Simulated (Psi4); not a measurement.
## CH4OZn (charge −1): single-point calculation

CH4OZn, charge −1, multiplicity 2, computed with PBE0/def2-SVPD, UKS (Psi4 1.11).

The geometry was optimised with PBE0/def2-SVPD.

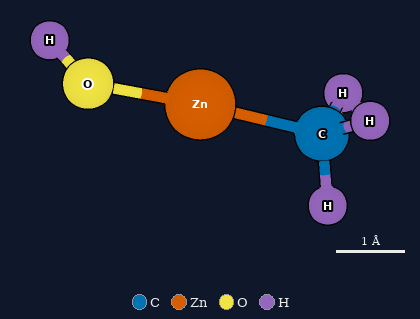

Figure 1. The input geometry (ball-and-stick view, seen at a tilt). Sticks mark near contacts.

## Input file (calc.dat)
```
memory 1.6 GB

molecule molecule1 {
  -1 2
  C     -0.985079     0.657796    -0.346590
  Zn     0.571799    -0.399372     0.051500
  O      2.034843    -1.405978     0.277849
  H     -1.763188     0.049377    -0.831128
  H     -0.737430     1.487887    -1.024580
  H     -1.419939     1.089943     0.566841
  H      2.386591    -1.561448     1.156501
  symmetry c1
}

set {
  basis def2-SVPD
  reference uks
}

energy('pbe0')
print_variables()
```

Hardware: 1 thread of Intel Xeon @ 2.50GHz (Skylake/Cascade Lake), 32 GiB of memory available, shared host.

Run as:
```bash
psi4 calc.dat calc.out -n 1
```

## The program's output
```
Psi4 1.11 release

   => Loading Basis Set <=

    Name: DEF2-SVPD
    Role: ORBITAL
    Keyword: BASIS

         ---------------------------------------------------------
                                   SCF
                              UKS Reference
                        1 Threads,   1525 MiB Core
         ---------------------------------------------------------

  ==> Geometry <==

    Molecular point group: c1
    Full point group: C1

    Geometry (in Angstrom), charge = -1, multiplicity = 2:

       Center              X                  Y                   Z               Mass
    ------------   -----------------  -----------------  -----------------  -----------------
         C           -1.565920383648     1.064780644636    -0.382482108516    12.000000000000
         ZN          -0.009042383648     0.007612644636     0.015607891484    63.929142010000
         O            1.454001616352    -0.998993355364     0.241956891484    15.994914619570
         H           -2.344029383648     0.456361644636    -0.867020108516     1.007825032230
         H           -1.318271383648     1.894871644636    -1.060472108516     1.007825032230
         H           -2.000780383648     1.496927644636     0.530948891484     1.007825032230
         H            1.805749616352    -1.154463355364     1.120608891484     1.007825032230

  Running in c1 symmetry.

  Rotational constants: A =      4.38671  B =      0.14195  C =      0.14117 [cm^-1]
  Rotational constants: A = 131510.21977  B =   4255.68018  C =   4232.18476 [MHz]
  Nuclear repulsion =  170.662947294118482

  Charge       = -1
  Multiplicity = 2
  Electrons    = 49
  Nalpha       = 25
  Nbeta        = 24

  ==> Algorithm <==

  SCF Algorithm Type is DF.
  DIIS enabled.
  MOM disabled.
  Fractional occupation disabled.
  Guess Type is SAD.
  Energy threshold   = 1.00e-06
  Density threshold  = 1.00e-06
  Integral threshold = 1.00e-12

  ==> Primary Basis <==

  Basis Set: DEF2-SVPD
    Blend: DEF2-SVPD
    Number of shells: 45
    Number of basis functions: 109
    Number of Cartesian functions: 118
    Spherical Harmonics?: true
    Max angular momentum: 3

  ==> DFT Potential <==

   => LibXC <=

    Version 7.1.2

   => Composite Functional: PBE0 <=

    PBE0 Hyb-GGA Exchange-Correlation Functional

    Deriv               =              1
    GGA                 =           TRUE
    Meta                =          FALSE

    Exchange Hybrid     =           TRUE
    MP2 Hybrid          =          FALSE

   => Exchange Functionals <=

    0.7500   Perdew, Burke & Ernzerhof

   => Exact (HF) Exchange <=

    0.2500               HF

   => Correlation Functionals <=

    1.0000   Perdew, Burke & Ernzerhof

   => LibXC Density Thresholds  <==

    XC_HYB_GGA_XC_PBEH:  1.00E-15

   => Molecular Quadrature <=

    Radial Scheme          =       TREUTLER
    Pruning Scheme         =           NONE
    Nuclear Scheme         =       TREUTLER

    Blocking Scheme        =         OCTREE
    BS radius alpha        =              1
    Pruning alpha          =              1
    Radial Points          =             75
    Spherical Points       =            302
    Total Points           =         152896
    Total Blocks           =           1179
    Max Points             =            256
    Max Functions          =            108
    Weights Tolerance      =       1.00E-15

   => Loading Basis Set <=

    Name: (DEF2-SVPD AUX)
    Role: JKFIT
    Keyword: DF_BASIS_SCF

  ==> Integral Setup <==

  DFHelper Memory: AOs need 0.048 GiB; user supplied 0.752 GiB.
  SCF_SUBTYPE=INCORE selected. In-core MEM_DF algorithm will be used.
  Using in-core AOs.

  ==> MemDFJK: Density-Fitted J/K Matrices <==

    J tasked:                   Yes
    K tasked:                   Yes
    wK tasked:                   No
    Memory [MiB]:               770
    Algorithm:                 Core
    Schwarz Cutoff:           1E-12
    Mask sparsity (%):       1.0774
    Fitting Condition:        1E-10

   => Auxiliary Basis Set <=

  Basis Set: (DEF2-SVPD AUX)
    Blend: DEF2-UNIVERSAL-JKFIT
    Number of shells: 132
    Number of basis functions: 488
    Number of Cartesian functions: 639
    Spherical Harmonics?: true
    Max angular momentum: 6

  Cached 100.0% of DFT collocation blocks in 0.365 [GiB].

  Minimum eigenvalue in the overlap matrix is 4.7408697846E-04.
  Reciprocal condition number of the overlap matrix is 6.5273029827E-05.
    Using symmetric orthogonalization.

  ==> Pre-Iterations <==

  SCF Guess: Superposition of Atomic Densities via on-the-fly atomic UHF (no occupation information).

   -------------------------
    Irrep   Nso     Nmo
   -------------------------
     A        109     109
   -------------------------
    Total     109     109
   -------------------------

  ==> Iterations <==

                           Total Energy        Delta E     RMS |[F,P]|

   @DF-UKS iter SAD: -1890.96572510082501   -1.89097e+03   0.00000e+00
   @DF-UKS iter   1: -1892.10911476149226   -1.14339e+00   2.23620e-02 ADIIS/DIIS
   @DF-UKS iter   2: -1843.52777211043417    4.85813e+01   5.77246e-02 ADIIS/DIIS
   @DF-UKS iter   3: -1894.18849218806167   -5.06607e+01   5.77447e-03 ADIIS/DIIS
   @DF-UKS iter   4: -1894.26398638928276   -7.54942e-02   5.41507e-03 ADIIS/DIIS
   @DF-UKS iter   5: -1894.40456864824478   -1.40582e-01   1.48345e-03 ADIIS/DIIS
   @DF-UKS iter   6: -1894.41361341078596   -9.04476e-03   3.69366e-04 ADIIS/DIIS
   @DF-UKS iter   7: -1894.41436762220019   -7.54211e-04   2.08976e-04 ADIIS/DIIS
   @DF-UKS iter   8: -1894.41462633205401   -2.58710e-04   3.78518e-05 DIIS
   @DF-UKS iter   9: -1894.41468553991785   -5.92079e-05   1.43982e-05 DIIS
   @DF-UKS iter  10: -1894.41470080675344   -1.52668e-05   5.88534e-06 DIIS
   @DF-UKS iter  11: -1894.41470663164114   -5.82489e-06   4.69360e-06 DIIS
   @DF-UKS iter  12: -1894.41470852405655   -1.89242e-06   1.12769e-06 DIIS
   @DF-UKS iter  13: -1894.41470861772950   -9.36730e-08   5.71801e-07 DIIS
  Energy and wave function converged.

  ==> Post-Iterations <==

   Electrons on quadrature grid:
      Nalpha   =   24.9999959087 ; deviation = -4.091e-06
      Nbeta    =   23.9999989448 ; deviation = -1.055e-06
      Ntotal   =   48.9999948535 ; deviation = -5.147e-06

   @Spin Contamination Metric:   1.253485126E-03
   @S^2 Expected:                7.500000000E-01
   @S^2 Observed:                7.512534851E-01
   @S   Expected:                5.000000000E-01
   @S   Observed:                5.000000000E-01

    Orbital Energies [Eh]
    ---------------------

    Alpha Occupied:

       1A   -347.424872     2A    -42.176061     3A    -37.131091
       4A    -37.130845     5A    -37.128427     6A    -18.996045
       7A    -10.049630     8A     -4.702868     9A     -3.080641
      10A     -3.080018    11A     -3.076324    12A     -0.768008
      13A     -0.528156    14A     -0.361291    15A     -0.336798
      16A     -0.335875    17A     -0.331467    18A     -0.331350
      19A     -0.257350    20A     -0.238108    21A     -0.233591
      22A     -0.152141    23A     -0.129095    24A     -0.113430
      25A      0.081640

    Alpha Virtual:

      26A      0.142194    27A      0.144719    28A      0.161375
      29A      0.220586    30A      0.243392    31A      0.244852
      32A      0.258146    33A      0.260363    34A      0.303526
      35A      0.307508    36A      0.318112    37A      0.321367
      38A      0.347156    39A      0.353840    40A      0.366983
      41A      0.378940    42A      0.421641    43A      0.428038
      44A      0.452559    45A      0.453203    46A      0.486004
      47A      0.491072    48A      0.497950    49A      0.507066
      50A      0.518291    51A      0.532581    52A      0.551739
      53A      0.557006    54A      0.573465    55A      0.591326
      56A      0.631759    57A      0.647799    58A      0.724549
      59A      0.747959    60A      0.748327    61A      0.782814
      62A      0.829234    63A      0.872064    64A      0.968625
      65A      0.982933    66A      1.027502    67A      1.119893
      68A      1.123805    69A      1.179197    70A      1.215034
      71A      1.269249    72A      1.381982    73A      1.491251
      74A      1.593631    75A      1.607677    76A      1.641097
      77A      1.721891    78A      1.745973    79A      1.788047
      80A      1.798650    81A      1.837667    82A      1.871143
      83A      1.971502    84A      2.020766    85A      2.053816
      86A      2.066815    87A      2.183719    88A      2.214199
      89A      2.249423    90A      2.344564    91A      2.508784
      92A      2.583148    93A      2.677995    94A      2.678691
      95A      2.940722    96A      3.057470    97A      3.145459
      98A      3.231350    99A      3.236405   100A      3.265289
     101A      3.389782   102A      4.104841   103A      6.723437
     104A      6.723489   105A      6.730817   106A      6.730974
     107A      6.740797   108A      6.745594   109A      6.783097

    Beta Occupied:

       1A   -347.424807     2A    -42.174910     3A    -37.130540
       4A    -37.130339     5A    -37.126616     6A    -18.994176
       7A    -10.046571     8A     -4.700781     9A     -3.078871
      10A     -3.078380    11A     -3.073168    12A     -0.763378
      13A     -0.524001    14A     -0.355998    15A     -0.335030
      16A     -0.334255    17A     -0.329814    18A     -0.329692
      19A     -0.254293    20A     -0.235880    21A     -0.231108
      22A     -0.144993    23A     -0.120981    24A     -0.111965

    Beta Virtual:

      25A      0.137513    26A      0.161801    27A      0.164452
      28A      0.174756    29A      0.234628    30A      0.250554
      31A      0.252295    32A      0.270395    33A      0.271391
      34A      0.307378    35A      0.310964    36A      0.326362
      37A      0.332353    38A      0.358301    39A      0.365508
      40A      0.376972    41A      0.388596    42A      0.430326
      43A      0.435511    44A      0.458182    45A      0.459829
      46A      0.490539    47A      0.493682    48A      0.503471
      49A      0.511886    50A      0.525362    51A      0.540195
      52A      0.557887    53A      0.562826    54A      0.579374
      55A      0.598268    56A      0.636486    57A      0.652831
      58A      0.729977    59A      0.752978    60A      0.755433
      61A      0.789154    62A      0.833897    63A      0.877522
      64A      0.971807    65A      0.985892    66A      1.031380
      67A      1.123114    68A      1.127508    69A      1.184640
      70A      1.220176    71A      1.273684    72A      1.384251
      73A      1.493766    74A      1.596850    75A      1.611066
      76A      1.645587    77A      1.724783    78A      1.748400
      79A      1.790791    80A      1.800108    81A      1.838203
      82A      1.873800    83A      1.974323    84A      2.025293
      85A      2.055977    86A      2.069077    87A      2.187680
      88A      2.217925    89A      2.252964    90A      2.347253
      91A      2.512913    92A      2.586723    93A      2.681320
      94A      2.682227    95A      2.943695    96A      3.060312
      97A      3.149336    98A      3.234534    99A      3.239630
     100A      3.266946   101A      3.392808   102A      4.107550
     103A      6.724297   104A      6.724348   105A      6.731052
     106A      6.731231   107A      6.742983   108A      6.747802
     109A      6.786341

    Final Occupation by Irrep:
              A
    DOCC [    24 ]
    SOCC [     1 ]
    NA   [    25 ]
    NB   [    24 ]

  @DF-UKS Final Energy: -1894.41470861772950

   => Energetics <=

    Nuclear Repulsion Energy =            170.6629472941184815
    One-Electron Energy =               -2988.2712483007662740
    Two-Electron Energy =                 988.4713026426441047
    DFT Exchange-Correlation Energy =     -65.2777102537259140
    Empirical Dispersion Energy =           0.0000000000000000
    VV10 Nonlocal Energy =                  0.0000000000000000
    Total Energy =                      -1894.4147086177295023

  UHF NO Occupations:
  HONO-2 :   23  A 1.9998414
  HONO-1 :   24  A 1.9997025
  HONO-0 :   25  A 1.0000000
  LUNO+0 :   26  A 0.0002975
  LUNO+1 :   27  A 0.0001586
  LUNO+2 :   28  A 0.0001071
  LUNO+3 :   29  A 0.0000191

Computation Completed

Properties will be evaluated at   0.000000,   0.000000,   0.000000 [a0]

Properties computed using the SCF density matrix

 Multipole Moments:

 ------------------------------------------------------------------------------------
     Multipole            Electronic (a.u.)      Nuclear  (a.u.)        Total (a.u.)
 ------------------------------------------------------------------------------------

 L = 1.  Multiply by 2.5417464519 to convert [e a0] to [Debye]
 Dipole X            :          2.9873750           -3.5755743           -0.5881992
 Dipole Y            :         -2.1770527            2.4921972            0.3151444
 Dipole Z            :         -0.7153480           -0.3154618           -1.0308098
 Magnitude           :                                                    1.2279508

 ------------------------------------------------------------------------------------

	total time  =         16 seconds =       0.27 minutes

  Variable Map:
  ----------------------------------------------------------------------------
  "CURRENT ENERGY"              =>   -1894.414708617730
  "CURRENT REFERENCE ENERGY"    =>   -1894.414708617730
  "DD SOLVATION ENERGY"         =>       0.000000000000
  "DFT FUNCTIONAL TOTAL ENERGY" =>   -1894.414708617730
  "DFT TOTAL ENERGY"            =>   -1894.414708617730
  "DFT VV10 ENERGY"             =>       0.000000000000
  "DFT XC ENERGY"               =>     -65.277710253726
  "GRID ELECTRONS ALPHA"        =>      24.999995908715
  "GRID ELECTRONS BETA"         =>      23.999998944777
  "GRID ELECTRONS TOTAL"        =>      48.999994853493
  "NUCLEAR REPULSION ENERGY"    =>     170.662947294118
  "ONE-ELECTRON ENERGY"         =>   -2988.271248300766
  "PCM POLARIZATION ENERGY"     =>       0.000000000000
  "PE ENERGY"                   =>       0.000000000000
  "SCF ITERATION ENERGY"        =>   -1894.414708617730
  "SCF ITERATIONS"              =>      13.000000000000
  "SCF TOTAL ENERGY"            =>   -1894.414708617730
  "TWO-ELECTRON ENERGY"         =>     988.471302642644
  "XC GRID RADIAL POINTS"       =>      75.000000000000
  "XC GRID SPHERICAL POINTS"    =>     302.000000000000
  "XC GRID TOTAL POINTS"        =>  152896.000000000000

  Array Variable Map:
  ----------------------------------------------------------------------------
  "CURRENT DIPOLE"              =>      -0.588199234457 ... -1.030809780652 1 by 3
  "SCF DIPOLE"                  =>      -0.588199234457 ... -1.030809780652 1 by 3
  "SCF TOTAL ENERGIES"          =>   -1890.965725100825 ... -1894.414708617730 1 by 14

    Psi4 run time: 0:00:15.71
```

## Summary

- outcome: converged
- total energy: −1894.414709 hartree
- basis functions: 109
- ⟨S²⟩: 0.751
- wall time: 18 s
- peak memory: 0.64 GiB

## Notes

Further notes kept with the run: unbound anion.
